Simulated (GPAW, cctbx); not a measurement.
# Spherical atoms fitted to a bonded crystal: MgB₂

MgB₂ in the hexagonal space group P6/mmm, with a = 3.075 Å and c = 3.508 Å. X-ray intensities were simulated from a density by PBE in GPAW (a 550 eV cutoff and 9 × 9 × 7 k-points), with known thermal motion and noise (60,000 counts for the strongest reflection, and 1.5 % on top), and then refined in cctbx with spherical atoms, as is usual. The goodness of fit tells how far the misfit exceeds the noise, for three ranges of the data; d is the spacing of the reflecting planes.

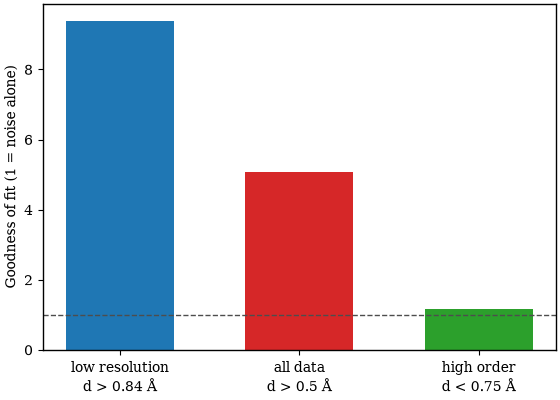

With the low-resolution data alone the goodness of fit is 9.4, with the high-order data 1.2. Electrons moved by bonding scatter mostly to low angles, and spherical atoms can't follow them there. In all three fits the displacement parameters stay within 5 % or three standard uncertainties of the true ones.

Wall times of the underlying runs (MgB2), on shared hosts:

| program | run | level | atoms | k-mesh | cutoff | hardware | runs | wall time |
| --- | --- | --- | --- | --- | --- | --- | --- | --- |
| GPAW | SCF and density | PBE | 3 | 9×9×7 | 550 eV | 4 MPI ranks of Arm Neoverse V1 | 1 | 6.8 s |
| cctbx | simulated reflections | – | – | – | – | 1 thread of Arm Neoverse V1 | 1 | 0.31 s |
| cctbx | refinement | – | – | – | – | 1 thread of Arm Neoverse V1 | 3 | 0.37 to 0.4 s each |

Each time is that of one step. Some steps read the files of earlier runs, which need not all be listed here.
